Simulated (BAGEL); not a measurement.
**[F2H2Mg2]− ((HMg-mu-F)2) at 4 levels**

We compute a comparison of 4 runs (UHF/3-21G, ROHF/6-31G*, UHF/6-31G*, ROHF/6-311+G**) of [F2H2Mg2]− ((HMg-mu-F)2). 

Program for the calculation: BAGEL 1.2.2.

### Step 1. The molecule

The species is [F2H2Mg2]− (6 atoms), typed as a doublet with charge -1. The shape comes from GFN2-xTB, which is rough for such elements, and wasn't checked as a minimum. That shape belongs to the parent species and isn't relaxed for this state.

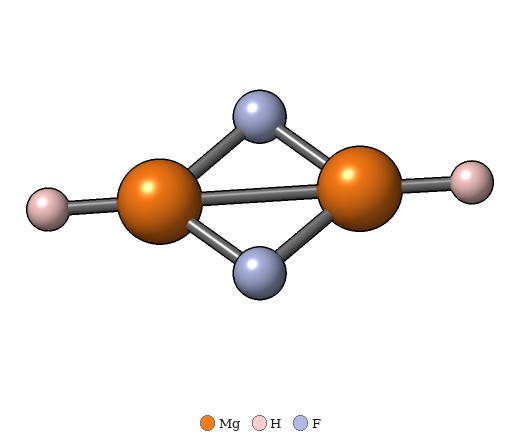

The structure, seen from a chosen angle (magnesium orange, hydrogen pink, fluorine light blue).

### Step 2. The energy at UHF/3-21G (density fitting with qzvpp-jkfit) (run 1)

job.json

```json
{ "bagel" : [

{
  "title" : "molecule",
  "basis" : "3-21g",
  "df_basis" : "qzvpp-jkfit",
  "angstrom" : true,
  "geometry" : [
    { "atom" : "Mg", "xyz" : [   -0.094710,   -1.347550,    0.207590 ] },
    { "atom" : "H", "xyz" : [   -0.194660,   -2.856040,    0.419500 ] },
    { "atom" : "F", "xyz" : [   -1.128900,   -0.004050,   -0.556420 ] },
    { "atom" : "Mg", "xyz" : [    0.093030,    1.347450,   -0.200740 ] },
    { "atom" : "H", "xyz" : [    0.201520,    2.850870,   -0.441660 ] },
    { "atom" : "F", "xyz" : [    1.123730,    0.009310,    0.571730 ] }
  ]
},
{
  "title" : "uhf",
  "charge" : -1,
  "nopen" : 1
},
{
  "title" : "print",
  "file" : "orbitals.molden",
  "orbitals" : true
}

]}
```

Command:

```bash
$ BAGEL_NUM_THREADS=1 BAGEL job.json > job.out
```

The log of the run:

```text
* using 1 threads per process

  ===============================================================
  ===============================================================

  *** Geometry ***

  { "atom" : "Mg", "xyz" : [     -0.178976,     -2.546500,      0.392288 ] },
  { "atom" : "H", "xyz" : [     -0.367854,     -5.397133,      0.792740 ] },
  { "atom" : "F", "xyz" : [     -2.133312,     -0.007653,     -1.051481 ] },
  { "atom" : "Mg", "xyz" : [      0.175801,      2.546311,     -0.379344 ] },
  { "atom" : "H", "xyz" : [      0.380818,      5.387364,     -0.834616 ] },
  { "atom" : "F", "xyz" : [      2.123542,      0.017593,      1.080413 ] },

  Number of auxiliary basis functions:      414

  Since a DF basis is specified, we compute 2- and 3-index integrals:
    o Being stored without compression. Storage requirement is 0.008 GB

  Number of basis functions:       48
  Number of electrons      :       44

    * METHOD: MOLECULE                             0.19

  *** Open-shell HF ***

  === Nuclear Repulsion ===
   185.3566513414

      * DIIS with orbital gradients will be used.

  === UHF iteration (3-21g) ===
      0       -595.81253641          0.06493284           0.10
      1       -595.96047055          0.04130408           0.10
      2       -596.00254968          0.02306288           0.10
[... 57 lines of this table left out ...]
     60       -596.02233924          0.00000001           0.12
    * SCF iteration converged.

    * S^2 (UHF) is 0.7553

    * Permanent dipole moment:
           (    0.044433,    -0.017043,    -0.046567) a.u.

    * METHOD: UHF                                  6.62

    * METHOD: PRINT                                0.01

  ===============================================================
```

Run time: 7.5 s. Hardware: 1 thread of Intel Xeon at 2.50GHz (Skylake/Cascade Lake), shared host.

### Step 3. The energy at ROHF/6-31G(d) (density fitting with qzvpp-jkfit, spherical functions) (run 2)

job.json

```json
{ "bagel": [

{
  "title": "molecule",
  "basis": "6-31gs.json",
  "df_basis": "qzvpp-jkfit",
  "angstrom": true,
  "geometry": [
    { "atom": "Mg", "xyz": [   -0.094710,   -1.347550,    0.207590 ] },
    { "atom": "H", "xyz": [   -0.194660,   -2.856040,    0.419500 ] },
    { "atom": "F", "xyz": [   -1.128900,   -0.004050,   -0.556420 ] },
    { "atom": "Mg", "xyz": [    0.093030,    1.347450,   -0.200740 ] },
    { "atom": "H", "xyz": [    0.201520,    2.850870,   -0.441660 ] },
    { "atom": "F", "xyz": [    1.123730,    0.009310,    0.571730 ] }
  ]
},
{
  "title": "rohf",
  "charge": -1,
  "nopen": 1
},
{
  "title": "print",
  "file": "orbitals.molden",
  "orbitals": true
}

]}
```

The basis set 6-31G* is read from a file made from the Basis Set Exchange's data (not shown).

Command:

```bash
$ BAGEL_NUM_THREADS=1 BAGEL job.json > job.out
```

The log of the run:

```text
* using 1 threads per process

  ===============================================================
  ===============================================================

  *** Geometry ***

  { "atom" : "Mg", "xyz" : [     -0.178976,     -2.546500,      0.392288 ] },
  { "atom" : "H", "xyz" : [     -0.367854,     -5.397133,      0.792740 ] },
  { "atom" : "F", "xyz" : [     -2.133312,     -0.007653,     -1.051481 ] },
  { "atom" : "Mg", "xyz" : [      0.175801,      2.546311,     -0.379344 ] },
  { "atom" : "H", "xyz" : [      0.380818,      5.387364,     -0.834616 ] },
  { "atom" : "F", "xyz" : [      2.123542,      0.017593,      1.080413 ] },

  Number of auxiliary basis functions:      414

  Since a DF basis is specified, we compute 2- and 3-index integrals:
    o Being stored without compression. Storage requirement is 0.015 GB

  Number of basis functions:       68
  Number of electrons      :       44

    * METHOD: MOLECULE                             0.39

  *** Open-shell HF ***

  === Nuclear Repulsion ===
   185.3566513414

      * DIIS with orbital gradients will be used.

  === ROHF iteration (6-31gs.json) ===
      0       -599.06095546          0.05414120           0.19
      1       -599.23240691          0.03864529           0.16
      2       -599.29862964          0.02351373           0.16
[... 36 lines of this table left out ...]
     39       -599.34087825          0.00000001           0.15
    * SCF iteration converged.

    * S^2 (ROHF) is 0.7500

    * Permanent dipole moment:
           (    0.048145,    -0.015601,    -0.055266) a.u.

    * METHOD: ROHF                                 6.17

    * METHOD: PRINT                                0.01

  ===============================================================
```

Wall time 7.2 s (1 thread of Intel Xeon at 2.50GHz (Skylake/Cascade Lake), shared host).

Run 3 isn't shown in full; the table further down has it.

### Step 4. The energy at ROHF/6-311+G(d,p) (density fitting with qzvpp-jkfit) (run 4)

input.json

```json
{ "bagel" : [

{
  "title" : "molecule",
  "basis" : "6-311+gss.json",
  "df_basis" : "qzvpp-jkfit",
  "angstrom" : "true",
  "geometry" : [
    { "atom" : "Mg", "xyz" : [      -0.094710,      -1.347550,       0.207590 ] },
    { "atom" : "H", "xyz" : [      -0.194660,      -2.856040,       0.419500 ] },
    { "atom" : "F", "xyz" : [      -1.128900,      -0.004050,      -0.556420 ] },
    { "atom" : "Mg", "xyz" : [       0.093030,       1.347450,      -0.200740 ] },
    { "atom" : "H", "xyz" : [       0.201520,       2.850870,      -0.441660 ] },
    { "atom" : "F", "xyz" : [       1.123730,       0.009310,       0.571730 ] }
  ]
},

{ "title" : "rohf", "charge" : -1, "nopen" : 1 },

{ "title" : "print", "file" : "orbitals.molden", "orbitals" : "true" }

]}
```

The basis set 6-311+G** is read from a file made from the Basis Set Exchange's data (not shown).

Command:

```bash
$ BAGEL_NUM_THREADS=1 BAGEL input.json > input.out
```

The log of the run:

```text
* using 1 threads per process

  ===============================================================
  ===============================================================

  *** Geometry ***

  { "atom" : "Mg", "xyz" : [     -0.178976,     -2.546500,      0.392288 ] },
  { "atom" : "H", "xyz" : [     -0.367854,     -5.397133,      0.792740 ] },
  { "atom" : "F", "xyz" : [     -2.133312,     -0.007653,     -1.051481 ] },
  { "atom" : "Mg", "xyz" : [      0.175801,      2.546311,     -0.379344 ] },
  { "atom" : "H", "xyz" : [      0.380818,      5.387364,     -0.834616 ] },
  { "atom" : "F", "xyz" : [      2.123542,      0.017593,      1.080413 ] },

  Number of auxiliary basis functions:      414

  Since a DF basis is specified, we compute 2- and 3-index integrals:
    o Being stored without compression. Storage requirement is 0.045 GB

  Number of basis functions:      116
  Number of electrons      :       44

    * METHOD: MOLECULE                             0.51

  *** Open-shell HF ***

  === Nuclear Repulsion ===
   185.3566513414

      * DIIS with orbital gradients will be used.

  === ROHF iteration (6-311+gss.json) ===
      0       -598.99408214          0.06431483           0.33
      1       -599.22955273          0.05378082           0.33
      2       -599.36256728          0.03434844           0.32
[... 60 lines of this table left out ...]
     63       -599.46801860          0.00000001           0.33
    * SCF iteration converged.

    * S^2 (ROHF) is 0.7500

    * Permanent dipole moment:
           (    0.198594,    -0.063050,    -0.250284) a.u.

    * METHOD: ROHF                                20.16

    * METHOD: PRINT                                0.03

  ===============================================================
```

It took 21 s on 1 thread of Intel Xeon at 2.50GHz (Skylake/Cascade Lake), shared host.

### Step 5. All runs side by side

```
run                                                                level  energy (Eh)   ⟨S²⟩  wall time
  1                         UHF/3-21G (density fitting with qzvpp-jkfit)  -596.022339  0.755      7.5 s
  2  ROHF/6-31G* (density fitting with qzvpp-jkfit, spherical functions)  -599.340878  0.750      7.2 s
  3   UHF/6-31G* (density fitting with qzvpp-jkfit, spherical functions)  -599.341565  0.754        6 s
  4                    ROHF/6-311+G** (density fitting with qzvpp-jkfit)  -599.468019  0.750       21 s
```

### Step 6. Results

```
           quantity          value
run 4: total energy  -599.46802 Eh
        run 4: ⟨S²⟩          0.750
```

All runs together took 42 s, the longest 21 s.
